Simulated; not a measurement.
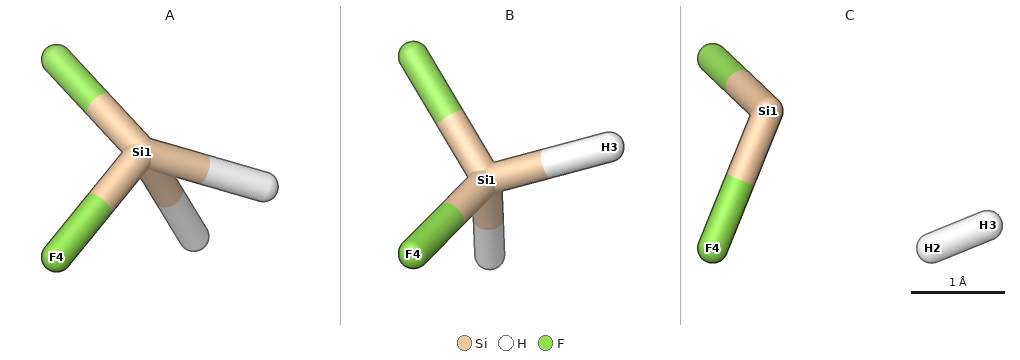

Three geometries of SiH₂F₂: a saddle point and the two relaxed ends that it joins, in shuffled order. A stick model, seen at a tilt. Sticks join atoms that are closer than about 1.2 times the sum of their covalent radii (a little more with hydrogen).

Stationary points at PBE0-D4/def2-TZVP, single-point energies with CCSD(T)/CBS, wB97M-V, B3LYP-D4, r2SCAN0-D4, PBE-D4, CAM-B3LYP-D4 (def2-TZVPP where no basis is named). The energies are electronic, without zero-point or thermal terms, and both ends are the relaxed geometries reached downhill from the saddle, with any fragments still in contact. CCSD(T)/CBS stands for a frozen-core estimate: MP2 correlation extrapolated from def2-TZVPP and def2-QZVPP, CCSD(T) minus MP2 from the smaller set.

Identify the saddle point and describe the reaction.

Answer. Frame A is the saddle point. Counted by bonded pieces, B holds SiH₂F₂ and C holds H₂ + SiF₂. From B over the saddle to C, a bond forms: H–H (2.48 → 1.23 → 0.75 Å). Bonds break: H–Si (1.47 → 1.76 → 3.23 Å), H–Si (1.47 → 1.48 → 3.28 Å). The saddle has one imaginary mode, 1520i cm⁻¹. The end C keeps a soft imaginary mode of 62i cm⁻¹, so it isn't quite a minimum. With CCSD(T)/CBS the barrier is 87.9 kcal/mol from B and 49.7 kcal/mol from C, and C lies 38.2 kcal/mol above B. By Pauling bond orders of the changing bonds the saddle lies closer to B, the lower end, against what Hammond's postulate suggests.

```
       level  barrier from B (kcal/mol)  barrier from C (kcal/mol)  C less B (kcal/mol)
 CCSD(T)/CBS                       87.9                       49.7                 38.2
     wB97M-V                       88.2                       53.5                 34.7
    B3LYP-D4                       85.5                       50.0                 35.5
  r2SCAN0-D4                       88.5                       45.8                 42.7
      PBE-D4                       77.6                       43.7                 33.9
CAM-B3LYP-D4                       89.5                       51.5                 38.0
```

Against CCSD(T)/CBS, wB97M-V comes closest on the barrier from B (+0.3 kcal/mol) and PBE-D4 misses most (−10.3 kcal/mol).

Wall-clock times with 5 atoms in the input, where recorded: PBE-D4/def2-TZVPP (3 runs), 0.5 to 0.6 s each; B3LYP-D4/def2-TZVPP (3 runs), 0.7 to 0.85 s each; CAM-B3LYP-D4/def2-TZVPP (3 runs), 0.75 to 0.95 s each; r2SCAN0-D4/def2-TZVPP (3 runs), 1.1 to 1.3 s each; wB97M-V/def2-TZVPP (3 runs), 1.9 to 2.2 s each; PBE0-D4/def2-TZVP vibrational analysis (3 runs), 11 to 16 s each. They ran on 2 threads of Intel Xeon 6975P-C. Launch command: `dft run in.yaml --threads 2 --pin off --events-out ev --progress --plain --max-ram 4352MiB`. Each time covers all that its run computed. The hosts were shared with other jobs. The program was a development build.
